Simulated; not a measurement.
# Transmission past a defect: Cu wire along [100], 4 atoms a period, vacancy of one Cu, part 2 of 4

Aim: how much does this defect scatter, and at which energies?

DFT PBE, plane waves, PAW; relaxation of a wire's period (the session's first sound run).

So far. Step 2 (Relaxation of atoms and period): The cell's length comes to 2.474 Å with spin left out. That is -32 % against the start, more than a small adjustment. 4 contacts a cell pass between under 1.1 and over 1.27 times the sum of covalent radii, so the wire has rearranged from the shape that names it.

### Step 3. The wire at its relaxed period

This step: DFT PBE, plane waves, PAW; channels and complex bands of a perfect wire.

At the relaxed period the Bloch states of the perfect wire are found at each energy: those that move forward count the open channels, and those that decay describe how a disturbance dies away inside the wire itself. An energy step of 0.035 eV is under the 0.039 eV that the program asks for its thermal average at 300 K.

File input.yaml:

```yaml
crystal:
  lattice:
    - [8.615, 0.0, 0.0]
    - [0.0, 8.615, 0.0]
    - [0.0, 0.0, 2.4741273397]
  atoms:
    - { symbol: Cu, position: [0.377891728, 0.377891728, 0.0] }
    - { symbol: Cu, position: [0.622108272, 0.622108272, 0.0] }
    - { symbol: Cu, position: [0.377891728, 0.622108272, 0.5] }
    - { symbol: Cu, position: [0.622108272, 0.377891728, 0.5] }
kpoints:
  mp_grid: { grid: [1, 1, 33] }
scf:
  occupations: { method: fermi_dirac, width: 0.05 }
hamiltonian:
  xc: pbe
output:
  transmission:
    e_range: [-1.26, 1.26]
    de: 0.035
    kmesh: [1, 1]
    reduced_basis: true
    leads: [[0, 0]]
basis:
  ecutwfc: "350 eV"
```

The run is started by

```
$ dft run input.yaml --threads 4 --pin off --max-ram 16384MiB --backend cpu --events-out ev --progress --plain --runs-dir out
```

Numbers of over 12 decimals in the logs are rounded to 6 here.

The program printed:

```text
Warning: basis.ecutwfc = 350 eV is below the records' recommended 420 eV, and the density's cutoff is lower with it unless basis.ecutrho_ratio is high enough to keep the records' density cutoff: compare with a run at a higher cutoff
[...]
Crystal: 4 atoms, lattice volume = 183.625 Å³
Basis set: ecut = 350 eV, 2711 PW (Γ)
Bands: 46, of which v1, the nominal top of the filled ones, is band 38 counted from 1 (37 counted from 0)
Symmetry: 16 space group operations
[...]
k-points: 17 of 33
[...]
SCF iter   1: F=—  HF=-26496.818936 eV  |F-HF|=—  |Δ(HF+E_count)|=         —  Δρ=2.17e-3  dr2=1.92e-2  ethr=1.77e-3  ⟨swp⟩=6.9  Hψ=3234  notcnv=0  defer=5
[...]
SCF iter   7: F=-26496.819656 eV  HF=-26496.819656 eV  |F-HF|=1.03e-7  |Δ(HF+E_count)|=   9.46e-7  Δρ=8.66e-6  dr2=8.61e-8  ethr=1.32e-10  ⟨swp⟩=7.8  Hψ=3144  notcnv=0
SCF 1 converged in 7 iterations: F = -26496.819656 eV  dr2 = 8.61e-8
[...]
transmission: 5 of 5 steps passed
SCF converged after 7 iterations
Free energy (F): -26496.819656 eV
[...]
Internal energy: -26496.810419 eV  (E = F + TS)
E sigma→0 (E₀):  -26496.815037 eV
Entropy (-TS):   -0.009236 eV (-2.309 meV/atom)
Fermi energy:    1.179838 eV
[...]
--- Band table (eV; the first three rows and the last of 17) ---
  k-point 0: bands = [... 34 lower, -0.1585, -0.1060, -0.1060, -0.0067, 0.0168, 1.9190, 1.9816, 2.1860, ... 4 higher]
  k-point 1: bands = [... 34 lower, -0.1339, -0.1156, -0.1156, -0.0277, -0.0140, 1.9708, 2.0228, 2.2070, ... 4 higher]
  k-point 2: bands = [... 34 lower, -0.1388, -0.0941, -0.0826, -0.0654, -0.0654, 2.1174, 2.1413, 2.2692, ... 4 higher]
  k-point 16: bands = [... 34 lower, -0.0490, -0.0490, 1.9436, 2.6145, 3.8024, 3.8024, 6.5719, 6.5719, ... 4 higher]
--- Transmission ---
  basis      : 545 plane waves across, 5 finite elements along
  points     : 1, standing for a mesh of 1 x 1
  filling    : by the input's occupations and mesh, since the crystals that have channels conduct as metals do. If one of these is a semiconductor, that mesh has misplaced its level
  energies   : 73 from -1.260000 to 1.260000 eV about the Fermi level, 0.035000 eV apart; the leads are filled to 0.000000 eV, and channels, transmission and decay are at 0.000000 eV
  crystal 0  : Cu4, at the sites [0, 0], period 2.4741 Å: whole cells are its period
    offset         : up to 0.0000 Å between an atom of the period and one for which it stands
    filled         : 11.4 meV over the level at which it is neutral
    channels       : 3.000000e0 a spin
    conductance    : 3.1319e14 S/m² at 300 K; may be off by some 0.0 % by where its bands' edges are placed, 0.0 % from the distance to neutral
```

It took 6 min on 4 threads of Arm Neoverse N1, shared host; peak memory 2.6 GiB; 20 min of CPU time.

The column dr2 measures how far the density is from self-consistency, as an energy; F and HF (Harris–Foulkes) agree once it is small.

Numbers from this step:

| Property | Result |
| --- | --- |
| energy at zero smearing | -26496.8150 eV |
| channels at the energy nearest the Fermi level, one spin | 3 |
| conductance of the lead as this run defines it | 3.000 G₀ |
| band gap | 0 eV |

Table of open channels of the lead, one spin by energy, zero at the Fermi level:

| energy (eV) | open channels of the lead, one spin |
| --- | --- |
| -1.190 | 5 |
| -1.015 | 3 |
| -0.805 | 3 |
| -0.595 | 3 |
| -0.385 | 3 |
| -0.210 | 3 |
| 0.000 | 3 |
| 0.210 | 3 |
| 0.385 | 3 |
| 0.595 | 3 |
| 0.805 | 5 |
| 1.015 | 6 |
| 1.190 | 6 |

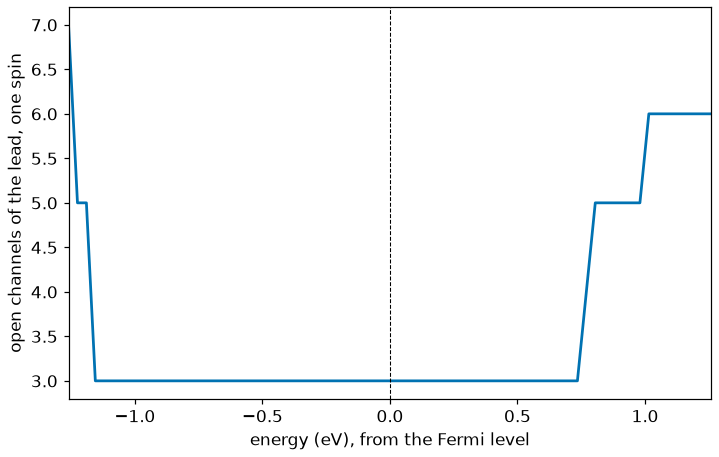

Open channels of the lead, one spin against energy.

The slowest values at each energy, most degenerate partners merged, listed up to 1.5 1/Å. The Im kz of the slowest decaying states by energy, zero at the Fermi level:

| energy (eV) | decay 1 (Å⁻¹) | decay 2 (Å⁻¹) | decay 3 (Å⁻¹) | decay 4 (Å⁻¹) |
| --- | --- | --- | --- | --- |
| -1.190 | 0.134 | 0.248 | 0.473 | 0.509 |
| -1.015 | 0.157 | 0.202 | 0.301 | 0.374 |
| -0.805 | 0.219 | 0.267 | 0.414 | 0.454 |
| -0.595 | 0.247 | 0.297 | 0.502 | 0.506 |
| -0.385 | 0.257 | 0.306 | 0.541 | 0.577 |
| -0.210 | 0.256 | 0.303 | 0.556 | 0.563 |
| 0.000 | 0.243 | 0.288 | 0.511 | 0.581 |
| 0.210 | 0.218 | 0.261 | 0.460 | 0.593 |
| 0.385 | 0.186 | 0.227 | 0.409 | 0.599 |
| 0.595 | 0.124 | 0.166 | 0.336 | 0.602 |
| 0.805 | 0.237 | 0.601 | 0.894 | 0.897 |
| 1.015 | 0.596 | 0.919 | 0.923 | 0.941 |
| 1.190 | 0.589 | 0.904 | 0.939 | 0.975 |

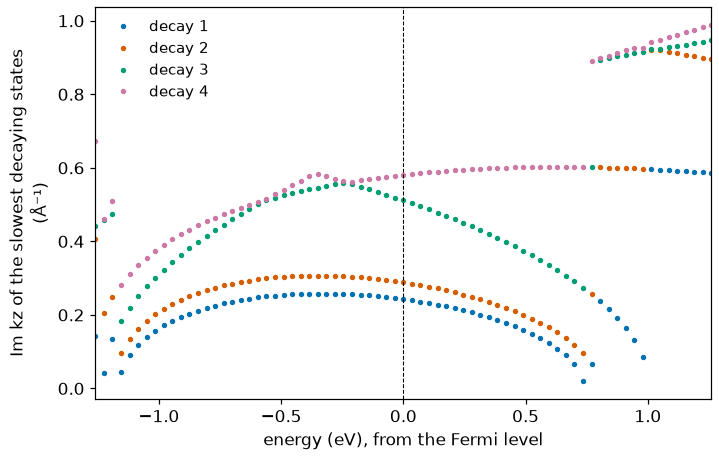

Im kz of the slowest decaying states against energy.

By hand: the program gives 3.1319 × 10^14 S/m² over the cell's cross-section of 74.22 Å² = 7.422 × 10^-19 m², so one cell conducts 2.324 × 10^-4 S. Divided by G0 = 2e²/h = 7.748 × 10^-5 S this is 3.00 G0, a resistance of 4.30 kΩ.

At the computed energy nearest the Fermi level there are 3 channels a spin, and the thermal average gives 3.00 G₀.

### Step 4. Relaxation of the scattering region

This step: DFT PBE, plane waves, PAW; relaxation of a junction in a wire, ends held.

System of this step: Cu wire along [100], 4 atoms a period, vacancy of one Cu. The cell holds 27 atoms: 27 Cu. Cell: a = 8.615 Å, b = 8.615 Å, c = 17.319 Å, α = 90.0°, β = 90.0°, γ = 90.0°. Regions: held atoms, 16 atoms (16 Cu); free atoms, 11 atoms (11 Cu). Vacuum lies along a and b. The structure's axis is c.

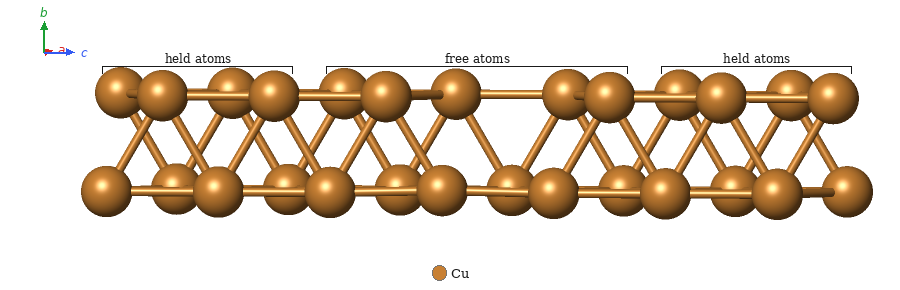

The cell of this step (copper orange).

11 atoms at the defect are free to relax, while 16 stay where the perfect wire has them, so that the ends still repeat as a lead. The cutoff is set under the files' recommended one to save time.

File input.yaml:

```yaml
crystal:
  lattice:
    - [8.615, 0.0, 0.0]
    - [0.0, 8.615, 0.0]
    - [0.0, 0.0, 17.3188913778]
  atoms:
    - { symbol: Cu, position: [0.377891728, 0.377891728, 0.0] }
    - { symbol: Cu, position: [0.622108272, 0.622108272, 0.0] }
    - { symbol: Cu, position: [0.377891728, 0.622108272, 0.071428571] }
    - { symbol: Cu, position: [0.622108272, 0.377891728, 0.071428571] }
    - { symbol: Cu, position: [0.377891728, 0.377891728, 0.142857143] }
    - { symbol: Cu, position: [0.622108272, 0.622108272, 0.142857143] }
    - { symbol: Cu, position: [0.377891728, 0.622108272, 0.214285714] }
    - { symbol: Cu, position: [0.622108272, 0.377891728, 0.214285714] }
    - { symbol: Cu, position: [0.377891728, 0.377891728, 0.285714286] }
    - { symbol: Cu, position: [0.622108272, 0.622108272, 0.285714286] }
    - { symbol: Cu, position: [0.377891728, 0.622108272, 0.357142857] }
    - { symbol: Cu, position: [0.622108272, 0.377891728, 0.357142857] }
    - { symbol: Cu, position: [0.381374027, 0.383695559, 0.428571429], spin: 0.6 }
    - { symbol: Cu, position: [0.622108272, 0.622108272, 0.428571429] }
    - { symbol: Cu, position: [0.622108272, 0.377891728, 0.5] }
    - { symbol: Cu, position: [0.377891728, 0.377891728, 0.571428571] }
    - { symbol: Cu, position: [0.622108272, 0.622108272, 0.571428571] }
    - { symbol: Cu, position: [0.377891728, 0.622108272, 0.642857143] }
    - { symbol: Cu, position: [0.622108272, 0.377891728, 0.642857143] }
    - { symbol: Cu, position: [0.377891728, 0.377891728, 0.714285714] }
    - { symbol: Cu, position: [0.622108272, 0.622108272, 0.714285714] }
    - { symbol: Cu, position: [0.377891728, 0.622108272, 0.785714286] }
    - { symbol: Cu, position: [0.622108272, 0.377891728, 0.785714286] }
    - { symbol: Cu, position: [0.377891728, 0.377891728, 0.857142857] }
    - { symbol: Cu, position: [0.622108272, 0.622108272, 0.857142857] }
    - { symbol: Cu, position: [0.377891728, 0.622108272, 0.928571429] }
    - { symbol: Cu, position: [0.622108272, 0.377891728, 0.928571429] }
magnetization:
  spin_polarized: true
kpoints:
  mp_grid: { grid: [1, 1, 2] }
scf:
  occupations: { method: fermi_dirac, width: 0.1 }
hamiltonian:
  xc: pbe
relax:
  constraints: [{ sites: [0, 1, 2, 3, 4, 5, 6, 7, 19, 20, 21, 22, 23, 24, 25, 26] }]
  f_tol: 0.06
  max_steps: 35
basis:
  ecutwfc: "350 eV"
```

The program printed:

```text
[...]
Crystal: 27 atoms, lattice volume = 1285.377 Å³
Basis set: ecut = 350 eV, 19165 PW (Γ), exchange–correlation on 108×108×216 points (8 copies of the dense FFT grid, shifted against one another)
Bands: 309, of which v1, the nominal top of the filled ones, is band 257 counted from 1 (256 counted from 0)
Symmetry: 1 space group operations
[...]
k-points: 2
[...]
Starting moments: Σ|m| = 0.6 μB on 1 of 27 sites
[...]
SCF iter   1: F=—  HF=-178867.118748 eV  |F-HF|=—  |Δ(HF+E_count)|=         —  Δρ=4.89e-2 (↑4.89e-2 ↓4.68e-2)  dr2=7.57e1  dr2_m=4.51e-1  M=0.100 μB ∫|m|=0.208 μB  β_m=0.30  ethr=3.10e-3  ⟨swp⟩=6.0  Hψ=4852  notcnv=0  defer=40
[...]
spin=Collinear: LDOS preconditioning applied to the charge; magnetization (m = ρ↑ − ρ↓) channel mixes plain (no charge-response kernel on spin).
SCF iter   2: F=—  HF=-178853.332996 eV  |F-HF|=—  |Δ(HF+E_count)|=    1.38e1  Δρ=8.16e-3 (↑7.62e-3 ↓8.16e-3)  dr2=1.07e0  dr2_m=3.49e-1  M=0.033 μB ∫|m|=0.097 μB  β_m=0.30  ethr=3.10e-3  ⟨swp⟩=2.0  Hψ=2444  notcnv=0  defer=104
[...]
spin=Collinear: Resta preconditioning applied to the charge; magnetization (m = ρ↑ − ρ↓) channel mixes plain (no charge-response kernel on spin).
SCF iter   3: F=—  HF=-178852.697697 eV  |F-HF|=—  |Δ(HF+E_count)|=   6.35e-1  Δρ=8.36e-3 (↑8.36e-3 ↓7.26e-3)  dr2=1.95e0  dr2_m=1.85e-1  M=0.030 μB ∫|m|=0.085 μB  β_m=0.30  ethr=2.08e-4  ⟨swp⟩=2.0  Hψ=2394  notcnv=0  defer=112
[...]
SCF iter   6: F=—  HF=-178852.485918 eV  |F-HF|=—  |Δ(HF+E_count)|=   3.06e-2  Δρ=2.17e-3 (↑2.06e-3 ↓2.17e-3)  dr2=6.39e-2  dr2_m=3.39e-2  M=0.010 μB ∫|m|=0.040 μB  β_m=0.30  ethr=7.16e-5  ⟨swp⟩=2.0  Hψ=1832  notcnv=0  defer=104
[...]
spin-set hold released at iteration 6 (site moments contracting): the magnetisation degrees of freedom join the quasi-Newton model from the next iteration; the mixer history was flushed
SCF iter   7: F=—  HF=-178852.494922 eV  |F-HF|=—  |Δ(HF+E_count)|=   9.00e-3  Δρ=1.55e-3 (↑1.24e-3 ↓1.55e-3)  dr2=2.08e-2  dr2_m=1.93e-2  M=0.007 μB ∫|m|=0.032 μB  β_m=0.46  ethr=1.25e-5  ⟨swp⟩=2.0  Hψ=1674  notcnv=0  defer=104
[...]
SCF iter  14: F=-178852.506665 eV  HF=-178852.506683 eV  |F-HF|=1.88e-5  |Δ(HF+E_count)|=   6.21e-5  Δρ=1.87e-5 (↑1.87e-5 ↓1.86e-5)  dr2=2.85e-5  dr2_m=1.41e-7  M=0.000 μB ∫|m|=0.000 μB  ethr=1.75e-8  ⟨swp⟩=1.0  Hψ=2950  notcnv=0
WARN: the starting moments were not kept: the SCF closed with an absolute magnetisation of 1.9e-4 μB, where they sum to 0.6 μB in size (1 site). That is at most 0.1 of that sum. Measured as dr2_m measures the in/out step, that magnetisation stands 1.5e-8 eV from none, at or under the dr2_threshold of 9.0e-5 eV: it is no larger than a step whose dr2_m would equal this threshold. The system may hold no moment; this SCF [...]
SCF 1 converged in 14 iterations: F = -178852.506665 eV  dr2 = 2.85e-5
[...]
relax step   1: F+E_penalty+E_count = -178852.50666469 eV  Δ(F+E_penalty+E_count) = +0.000e0 eV  max|allowed force component| = 2.350e-1 eV/Å  Δτ_max = 0.0000 Å  (14 SCF iters, dr2 threshold 9.00e-5 eV, accepted)
[...]
Starting moments: Σ|m| = 0.6 μB on 1 of 27 sites; this step starts from the density that it was given
[...]
SCF iter  13: F=-178852.529726 eV  HF=-178852.529727 eV  |F-HF|=7.66e-8  |Δ(HF+E_count)|=   1.44e-7  Δρ=4.38e-7 (↑4.38e-7 ↓4.24e-7)  dr2=1.06e-8  dr2_m=2.21e-10  M=0.000 μB ∫|m|=0.000 μB  ethr=6.78e-12  ⟨swp⟩=1.0  Hψ=2980  notcnv=0
the starting moments were not kept: the SCF closed with an absolute magnetisation of 4.2e-6 μB, where they sum to 0.6 μB in size (1 site). That is at most 0.1 of that sum. Measured as dr2_m measures the in/out step, that magnetisation stands 1.2e-12 eV from none, at or under the dr2_threshold of 1.0e-7 eV: it is no larger than a step whose dr2_m would equal this threshold.
SCF 2 converged in 13 iterations: F = -178852.529726 eV  dr2 = 1.06e-8
relax step   2: F+E_penalty+E_count = -178852.52972643 eV  Δ(F+E_penalty+E_count) = -2.306e-2 eV  max|allowed force component| = 1.596e-1 eV/Å  Δτ_max = 0.0304 Å  (13 SCF iters, accepted)
SCF iter   1: F=—  HF=-178852.824582 eV  |F-HF|=—  |Δ(HF+E_count)|=         —  Δρ=7.30e-3 (↑7.30e-3 ↓6.15e-3)  dr2=1.22e0  dr2_m=1.11e-1  M=-0.003 μB ∫|m|=0.020 μB  β_m=0.30  ethr=1.20e-3  ⟨swp⟩=5.0  Hψ=3633  notcnv=0  defer=93
[...]
SCF iter  17: F=-178852.612399 eV  HF=-178852.612399 eV  |F-HF|=2.06e-7  |Δ(HF+E_count)|=   7.21e-8  Δρ=9.79e-7 (↑9.79e-7 ↓9.74e-7)  dr2=5.80e-8  dr2_m=1.77e-10  M=0.000 μB ∫|m|=0.000 μB  ethr=1.95e-11  ⟨swp⟩=3.0  Hψ=3204  notcnv=0
[...]
SCF 3 converged in 17 iterations: F = -178852.612399 eV  dr2 = 5.80e-8
[...]
relax step   3: F+E_penalty+E_count = -178852.61239914 eV  Δ(F+E_penalty+E_count) = -8.267e-2 eV  max|allowed force component| = 1.346e-1 eV/Å  Δτ_max = 0.2000 Å  (17 SCF iters, accepted)
[...]
relax step   4: F+E_penalty+E_count = -178852.62924213 eV  Δ(F+E_penalty+E_count) = -1.684e-2 eV  max|allowed force component| = 9.826e-3 eV/Å  Δτ_max = 0.0672 Å  (9 SCF iters, dr2 threshold 8.36e-6 eV, accepted)
[...]
SCF iter   5: F=-178852.629245 eV  HF=-178852.629245 eV  |F-HF|=3.60e-7  |Δ(HF+E_count)|=   2.03e-7  Δρ=1.04e-6 (↑1.03e-6 ↓1.04e-6)  dr2=7.26e-8  dr2_m=8.12e-11  M=-0.000 μB ∫|m|=0.000 μB  ethr=1.95e-11  ⟨swp⟩=2.0  Hψ=4014  notcnv=0
[...]
SCF 5 converged in 5 iterations: F = -178852.629245 eV  dr2 = 7.26e-8
relax step   5: F+E_penalty+E_count = -178852.62924484 eV  Δ(F+E_penalty+E_count) = -2.711e-6 eV  max|allowed force component| = 9.843e-3 eV/Å  Δτ_max = 0.0000 Å  (5 SCF iters, accepted)
SCF converged after 5 iterations
Magnetization: -0.0000 μB (256.5000 up, 256.5000 down)
Absolute magnetization: 0.0000 μB (∫|ρ↑−ρ↓|, with the PAW one-centre terms)
[...]
Per-site moments (μB) at R_I (Å): [(5.0573815864098165e-9, 1.006773), (1.4886513723230918e-8, 1.006773), (3.290607386161529e-8, 1.006773), (3.10504643870037e-8, 1.006773), (-7.794931747388235e-8, 1.006773), (-6.203214674850884e-8, 1.006773), (3.233452633785978e-8, 1.001530), (2.5900724268544132e-8, 0.998541), (1.3689068852335218e-7, 0.998541), (7.609817849731305e-8, 0.998657), (-7.213583355991895e-8, 0.999414), (-5.2 [...]
Free energy (F): -178852.629245 eV
[...]
Internal energy: -178852.390174 eV  (E = F + TS)
E sigma→0 (E₀):  -178852.509709 eV
Entropy (-TS):   -0.239071 eV (-8.854 meV/atom)
Fermi energy:    0.956085 eV
[...]
--- Forces (eV/Å), atoms counted from 1 ---
  atom   1  Cu    -0.02138958     0.00879512     0.00799570
  atom   2  Cu    -0.00879436     0.02135722     0.00792358
  atom   3  Cu    -0.01141039     0.01157863     0.00325888
  atom   4  Cu    -0.00520163     0.00524135     0.01336399
  atom   5  Cu    -0.01353638     0.00041721     0.10751961
  atom   6  Cu    -0.00087901     0.01334472     0.11014274
  atom   7  Cu    -0.03736632     0.03405202    -0.10895429
  atom   8  Cu     0.08031008    -0.07955894     0.01617696
  atom   9  Cu    -0.00696990    -0.00538475     0.00423626
  atom  10  Cu     0.00513079     0.00687749     0.00414700
  atom  11  Cu    -0.00642399     0.00696992    -0.00610317
  atom  12  Cu     0.00702061    -0.00812427    -0.00578674
  atom  13  Cu     0.00207292     0.00012664     0.00598278
  atom  14  Cu     0.00157320    -0.00117517     0.00620929
  atom  15  Cu    -0.00016535     0.00007369    -0.00191781
  atom  16  Cu     0.00457901     0.00479197    -0.00984327
  atom  17  Cu    -0.00477448    -0.00312382    -0.00628374
  atom  18  Cu    -0.00171075     0.00098957     0.00144155
  atom  19  Cu     0.00043968    -0.00123847     0.00305476
  atom  20  Cu     0.08401026     0.05875056    -0.18406718
  atom  21  Cu    -0.05685536    -0.08510257    -0.18317058
  atom  22  Cu     0.00196987    -0.00180086     0.16317955
  atom  23  Cu     0.02057441    -0.02050225     0.02835665
  atom  24  Cu    -0.02112483    -0.00410394     0.00993423
  atom  25  Cu     0.00408073     0.02128261     0.01002727
  atom  26  Cu    -0.01263092     0.01277017     0.00582553
  atom  27  Cu    -0.00259559     0.00275452    -0.00263489
  max |Σ_I F_I| component: 6.73e-5 eV/Å
--- Relaxed structure (5 steps of the walk, 5 accepted, 0 SCFs on fresh bases) ---
  F+E_penalty+E_count = -178852.62924484 eV   max|allowed force component| = 9.843e-3 eV/Å
  atoms:
    - { symbol: Cu, position: [0.377891728, 0.377891728, 0.0] }
    - { symbol: Cu, position: [0.622108272, 0.622108272, 0.0] }
    - { symbol: Cu, position: [0.377891728, 0.622108272, 0.071429] }
    - { symbol: Cu, position: [0.622108272, 0.377891728, 0.071429] }
    - { symbol: Cu, position: [0.377891728, 0.377891728, 0.142857] }
    - { symbol: Cu, position: [0.622108272, 0.622108272, 0.142857] }
    - { symbol: Cu, position: [0.377891728, 0.622108272, 0.214286] }
    - { symbol: Cu, position: [0.622108272, 0.377891728, 0.214286] }
    - { symbol: Cu, position: [0.384947, 0.383800, 0.289188] }
    - { symbol: Cu, position: [0.615892, 0.614961, 0.289284] }
    - { symbol: Cu, position: [0.365837, 0.633509, 0.355372] }
    - { symbol: Cu, position: [0.633633, 0.366199, 0.357574] }
    - { symbol: Cu, position: [0.394075, 0.399016, 0.431450] }
    - { symbol: Cu, position: [0.600108, 0.605558, 0.431510] }
    - { symbol: Cu, position: [0.636826, 0.362906, 0.501399] }
    - { symbol: Cu, position: [0.392425, 0.396273, 0.570439] }
    - { symbol: Cu, position: [0.603854, 0.607432, 0.570436] }
    - { symbol: Cu, position: [0.371423, 0.628687, 0.646555] }
    - { symbol: Cu, position: [0.628866, 0.371075, 0.645038] }
    - { symbol: Cu, position: [0.377891728, 0.377891728, 0.714286] }
    - { symbol: Cu, position: [0.622108272, 0.622108272, 0.714286] }
    - { symbol: Cu, position: [0.377891728, 0.622108272, 0.785714] }
    - { symbol: Cu, position: [0.622108272, 0.377891728, 0.785714] }
    - { symbol: Cu, position: [0.377891728, 0.377891728, 0.857143] }
    - { symbol: Cu, position: [0.622108272, 0.622108272, 0.857143] }
    - { symbol: Cu, position: [0.377891728, 0.622108272, 0.928571] }
    - { symbol: Cu, position: [0.622108272, 0.377891728, 0.928571] }
```

The job ended after 5 min (4 threads; peak memory 4.2 GiB).

(Continued in part 3 of 4.)

[Logs are printed without paths, hosts, clocks, repeated set-up lines and the standing remarks that a program may print on its own settings, such as how far it seeks lower states.]

[Hosts, paths, dates, database ids (printed as entryN), source tags and the programs' standing remarks are cut or masked in the printed files.]
